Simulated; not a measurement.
# CaI₂: phonon dispersion

A single layer of CaI₂ with a hexagonal cell, 3.5 Å from its lowest to its highest nuclei, with a = 4.435 Å in the plane. Frequencies computed with PBEsol by linear response on a 3 × 3 × 1 mesh of wavevectors. The density of states is smoothed a little.

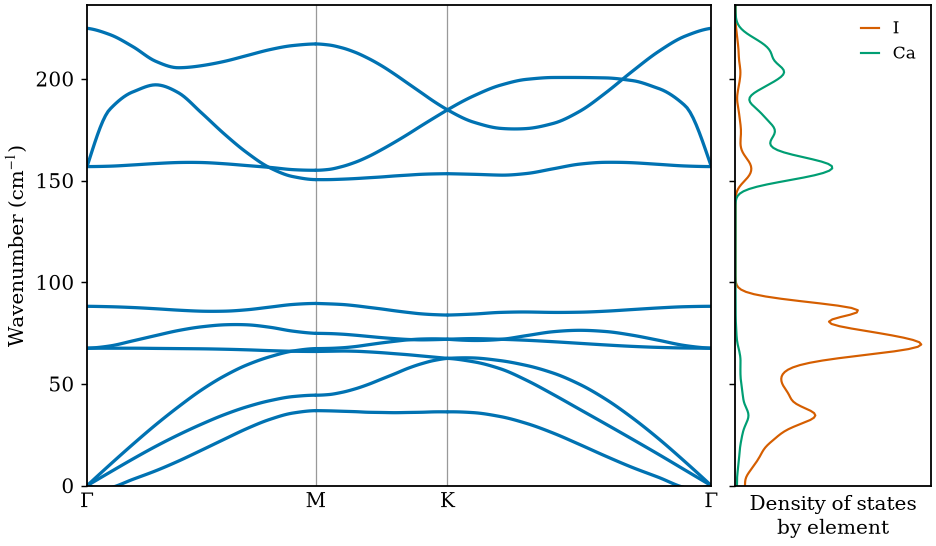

**What is the widest gap in the spectrum on these lines?** It runs from 89.6 to 150 cm⁻¹, with six branches below it.

**How many atoms does the primitive cell hold, judging by the number of branches?** Three: there are 9 branches, three for each atom.

**What is the highest frequency on the path, in cm⁻¹ and in THz?** 225 cm⁻¹, which is 6.74 THz.

Under the gap I carries about 95 % of the kinetic energy, over it Ca carries about 90 %.

Run time: 90 s on 8 threads of Arm Neoverse V1, shared host (DFPT phonons, PBEsol, CaI2, 3 atoms, k-mesh 6×6×1, cutoff 420 eV, q-mesh 3×3×1).
